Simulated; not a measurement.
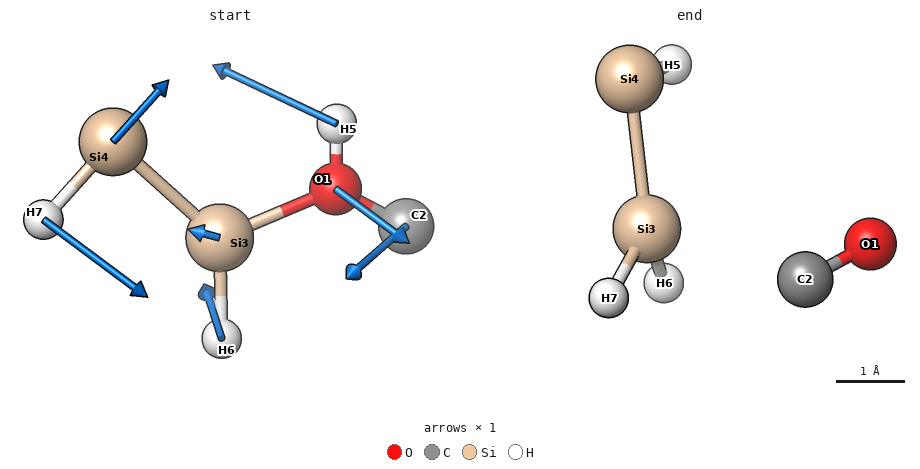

The structure of CH$_{3}$OSi$_{2}$ (charge −1) before (left) and after (right) a relaxation, at one scale. The blue arrows give the displacements, at their true length.

The picture is a ball-and-stick view, seen from a free direction.



Theory: RKS PBE-D4/def2-SVPD. Set-up: force threshold 0.03 eV/Å; at most 250 steps.

**Summarise the run.**

The energy falls by 131.0 kcal/mol in 55 accepted moves (66 points after the start). Largest force component: 5.7 eV/Å at the start, 0.0076 eV/Å at the end. The line search rejected the trial steps at points 10, 25, 30, 36, 39, 43, 50, 53 and more of the run, counted from 0. The forces were under the threshold at step 34 (counted from 0), but the run went on from there. The largest move after the best rigid fit is that of H5, 2.23 Å. By element the largest moves are H 2.23 Å, C 1.73 Å, O 1.45 Å, Si 1.28 Å. Some distances before and after: O1–H5 0.970 → 4.141 Å, Si4–H5 3.397 → 1.560 Å, Si4–H7 1.539 → 3.316 Å, O1–Si3 1.878 → 3.303 Å. New bonds form, among them: Si3–H7 (2.70 → 1.52 Å), Si4–H5 (3.40 → 1.56 Å). Bonds break, among them: O1–H5 (0.97 → 4.14 Å), O1–Si3 (1.88 → 3.30 Å), Si4–H7 (1.54 → 3.32 Å). Among the angles between lasting bonds that change: Si4–Si3–H6 133.8° → 129.5°. The run took 70 s on 2 threads of Intel Xeon 6975P-C, with other jobs on the host.
